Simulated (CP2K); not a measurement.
**C2H4BN (SMILES C#CBN) at AM1**

What is the energy change on altering one bond length of C2H4BN at AM1? 

The calculation is run with CP2K 2026.2.

2 further runs of the same task are left out: 1 that didn't finish, 1 set aside as unsound or not needed.

### 1 The structure to begin with

The species is C2H4BN (8 atoms), meant as a singlet with charge 0. As SMILES, `C#CBN`. Geometry: relaxed at GFN2-xTB.

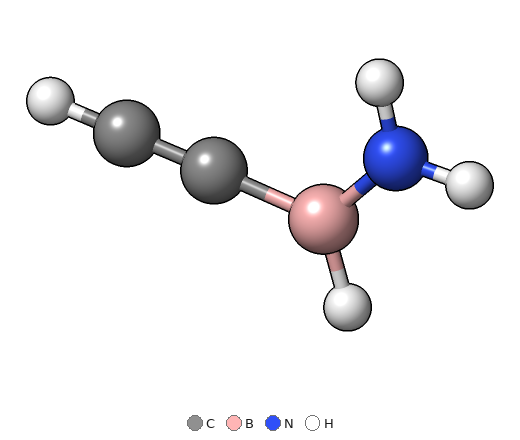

Viewed from a chosen angle; carbon grey, boron pink, nitrogen blue, hydrogen white.

### 2 Energy and forces at AM1

gas.inp

```
&FORCE_EVAL
  METHOD QUICKSTEP
  &DFT
    CHARGE 0
    MULTIPLICITY 1
    &QS
      METHOD AM1
      EPS_DEFAULT 1.0E-10
      &SE
        &COULOMB
          CUTOFF [angstrom] 50
          RC_RANGE [angstrom] 0
        &END COULOMB
        &EXCHANGE
          CUTOFF [angstrom] 50
          RC_RANGE [angstrom] 0
        &END EXCHANGE
      &END SE
    &END QS
    &POISSON
      PERIODIC NONE
      POISSON_SOLVER ANALYTIC
    &END POISSON
    &SCF
      SCF_GUESS ATOMIC
      EPS_SCF 1.0E-06
      MAX_SCF 30
      &OT ON
        MINIMIZER DIIS
        PRECONDITIONER FULL_ALL
      &END OT
      &OUTER_SCF
        EPS_SCF 1.0E-06
        MAX_SCF 8
      &END OUTER_SCF
    &END SCF
    &PRINT
      &MOMENTS
        PERIODIC F
        REFERENCE COM
        MAX_MOMENT 1
      &END MOMENTS
      &MO_CUBES
        NLUMO 1
        NHOMO -1
        WRITE_CUBE F
      &END MO_CUBES
      &HIRSHFELD OFF
      &END HIRSHFELD
    &END PRINT
  &END DFT
  &SUBSYS
    &CELL
      ABC [angstrom] 17.6 21 19.2
      PERIODIC NONE
    &END CELL
    &COORD
      C      8.272420    12.190510     8.614250
      C      8.589990    11.260320     9.308270
      B      9.006800    10.098720    10.195550
      N      8.673050     8.808550     9.822980
      H      7.992880    13.007840     8.012440
      H      9.607120    10.281750    11.187560
      H      8.915270     7.992160    10.358260
      H      8.161660     8.591030     8.983590
    &END COORD
  &END SUBSYS
  &PRINT
    &FORCES ON
    &END FORCES
  &END PRINT
&END FORCE_EVAL

&GLOBAL
  PROJECT_NAME gas
  RUN_TYPE ENERGY_FORCE
  PRINT_LEVEL MEDIUM
&END GLOBAL
```

Run with:

```
$ OMP_NUM_THREADS=1 cp2k.psmp gas.inp > gas.out
```

Standard output:

```text
CP2K| version string:                                       CP2K version 2026.2
[...]
 GLOBAL| Method name                                                        CP2K
[...]
 GLOBAL| Run type                                                   ENERGY_FORCE
[...]
                             - Atoms:                                          8
[...]
                             - Spherical basis functions:                     20
[...]
 Number of electrons:                                                         20
[...]
     1 OT DIIS     0.15E+00    0.0     0.53817140       -16.8162107099 -1.68E+01
[...]
    13 OT DIIS     0.15E+00    0.0     0.00000026       -21.5701679565 -5.48E-11
  *** SCF run converged in    13 steps ***
  Core-core repulsion energy [eV]:                           1021.11529122572642
  Core Hamiltonian energy [eV]:                              -918.94307979078792
  Two-electron integral energy [eV]:                        -1378.25266309931521
  Electronic energy [eV]:                                   -1608.06941134044564
  Total energy [eV]:                                         -586.95412011471922
  Atomic reference energy [eV]:                               587.98536376283755
  Heat of formation [kcal/mol]:                                23.78104535794459
[...]
 SE_DIPOLE| Moment [Debye]          0.30922446       1.59096271       0.28954904
 SE_DIPOLE| Derivative [a.u.]       0.00000000       0.00000000       0.00000000
 *** WARNING in qs_scf_post_se.F:140 :: Printing of MO cube files not ***
 *** implemented for Semi-Empirical method.                           ***
 ENERGY| Total FORCE_EVAL ( QS ) energy [hartree]            -21.570167956503262
 FORCES| Atomic forces [hartree/bohr]
 FORCES|   Atom     x               y               z               |f|
 FORCES|      1  3.77529095E-03 -1.12762350E-02  8.96712945E-03   1.48934787E-02
 FORCES|      2 -3.89991204E-04  3.17816381E-03 -1.80824283E-03   3.67730343E-03
 FORCES|      3 -1.95236893E-02 -4.37574206E-02 -2.66545647E-02   5.48302117E-02
 FORCES|      4  1.58541124E-03  1.13450564E-02  9.16886969E-04   1.14919326E-02
 FORCES|      5 -1.29447414E-03  4.66726289E-03 -3.19040284E-03   5.79979969E-03
 FORCES|      6  7.52942025E-03  4.98299683E-03  1.21536424E-02   1.51404574E-02
 FORCES|      7 -1.18075247E-03  2.10045763E-02 -5.16230835E-03   2.16618520E-02
 FORCES|      8  9.49878465E-03  9.85559937E-03  1.47778598E-02   2.01431102E-02
 FORCES| Sum     0.00000000E+00  3.74700271E-16  5.55111512E-17
 FORCES| Total atomic force                                       3.78789890E-16
[...]
```

Run time: 1.7 s. Hardware: 1 thread of AMD EPYC 7R43 (Zen 3), shared host; peak memory 0.18 GiB.

### 3 The distorted shape

run.inp

```
&global
  project run
  run_type ENERGY_FORCE
  print_level MEDIUM
&end global

&force_eval
  method QS
  &dft
    charge 0
    multiplicity 1
    ! Quickstep
    &qs
      method AM1
      eps_default 1.0E-10
      &se
        &coulomb
          cutoff [angstrom] 50
          rc_range [angstrom] 0
        &end coulomb
        &exchange
          cutoff [angstrom] 50
          rc_range [angstrom] 0
        &end exchange
      &end se
    &end qs
    ! isolated system
    &poisson
      periodic NONE
      poisson_solver ANALYTIC
    &end poisson
    &scf
      scf_guess ATOMIC
      eps_scf 1.0E-06
      max_scf 30
      &ot ON
        minimizer DIIS
        preconditioner FULL_ALL
      &end ot
      &outer_scf
        eps_scf 1.0E-06
        max_scf 8
      &end outer_scf
    &end scf
    &print
      &moments
        periodic F
        reference COM
        max_moment 1
      &end moments
      &mo_cubes
        nlumo 1
        nhomo -1
        write_cube F
      &end mo_cubes
      &hirshfeld OFF
      &end hirshfeld
    &end print
  &end dft
  &subsys
    ! box in angstrom
    &cell
      abc [angstrom] 17.6 20.9 19.1
      periodic NONE
    &end cell
    &coord
      C      8.293257    12.082440     8.608606
      C      8.610827    11.152250     9.302626
      B      8.985963    10.106790    10.101194
      N      8.652213     8.816620     9.728624
      H      8.013717    12.899770     8.006796
      H      9.586283    10.289820    11.093204
      H      8.894433     8.000230    10.263904
      H      8.140823     8.599100     8.889234
    &end coord
  &end subsys
  ! extra output
  &print
    &forces ON
    &end forces
  &end print
&end force_eval
```

Run with:

```
$ OMP_NUM_THREADS=1 cp2k.psmp run.inp > run.out
```

Standard output:

```text
CP2K| version string:                                       CP2K version 2026.2
[...]
 GLOBAL| Method name                                                        CP2K
[...]
 GLOBAL| Run type                                                   ENERGY_FORCE
[...]
                             - Atoms:                                          8
[...]
                             - Spherical basis functions:                     20
[...]
 Number of electrons:                                                         20
[...]
     1 OT DIIS     0.15E+00    0.0     0.53940784       -16.7850445582 -1.68E+01
[...]
    11 OT DIIS     0.15E+00    0.0     0.00000077       -21.5468344194 -4.65E-11
  *** SCF run converged in    11 steps ***
  Core-core repulsion energy [eV]:                           1044.63260670293221
  Core Hamiltonian energy [eV]:                              -919.18961445644584
  Two-electron integral energy [eV]:                        -1423.52434905206997
  Electronic energy [eV]:                                   -1630.95178898248082
  Total energy [eV]:                                         -586.31918227954884
  Atomic reference energy [eV]:                               587.98536376283755
  Heat of formation [kcal/mol]:                                38.42306083625776
[...]
 SE_DIPOLE| Moment [Debye]          0.48905180       1.12738581       0.66860517
 SE_DIPOLE| Derivative [a.u.]       0.00000000       0.00000000       0.00000000
 *** WARNING in qs_scf_post_se.F:140 :: Printing of MO cube files not ***
 *** implemented for Semi-Empirical method.                           ***
 ENERGY| Total FORCE_EVAL ( QS ) energy [hartree]            -21.546834419411205
 FORCES| Atomic forces [hartree/bohr]
 FORCES|   Atom     x               y               z               |f|
 FORCES|      1  4.20672034E-04 -1.61440616E-03  1.75511438E-03   2.42150753E-03
 FORCES|      2 -4.59287719E-02  1.39120122E-01 -1.00118327E-01   1.77447287E-01
 FORCES|      3  2.59342497E-02 -1.69724933E-01  7.00709458E-02   1.85442918E-01
 FORCES|      4  2.84765245E-03 -4.21189299E-03  5.43162682E-03   7.43987479E-03
 FORCES|      5 -1.39847998E-03  5.16487845E-03 -3.47214646E-03   6.37867672E-03
 FORCES|      6  1.00120831E-02  8.17600318E-04  1.70072560E-02   1.97523931E-02
 FORCES|      7 -1.41553236E-03  2.07173490E-02 -5.52295711E-03   2.14875624E-02
 FORCES|      8  9.52812694E-03  9.73128251E-03  1.48484874E-02   2.01484650E-02
 FORCES| Sum     1.80411242E-16 -3.60822483E-16  3.60822483E-16
 FORCES| Total atomic force                                       5.41233725E-16
[...]
```

It took 1.7 s on 1 thread of AMD EPYC 7R43 (Zen 3), shared host; peak memory 0.18 GiB.

### 4 What came out

At AM1:

| quantity | value |
| --- | --- |
| first shape: total energy | -21.57017 Eh |
| first shape: dipole moment | 1.65 D |
| first shape: heat of formation at this unrelaxed shape | 23.8 kcal/mol |
| first shape: largest force on an atom | 2.819 eV/Å |
| distorted shape: total energy | -21.54683 Eh |
| distorted shape: dipole moment | 1.40 D |
| distorted shape: heat of formation at this unrelaxed shape | 38.4 kcal/mol |
| distorted shape: largest force on an atom | 9.536 eV/Å |
| energy change with the C2–B3 bond shortened from 1.520 to 1.368 Å | 0.635 eV |

What this shows: With the C2–B3 bond shortened from 1.520 to 1.368 Å the energy rises by 0.63 eV (61.3 kJ/mol). The first shape isn't relaxed at this level, so the change isn't measured from a minimum. The largest force (first shape) is 2.82 eV/Å: the shape isn't a stationary point for this species at this level.
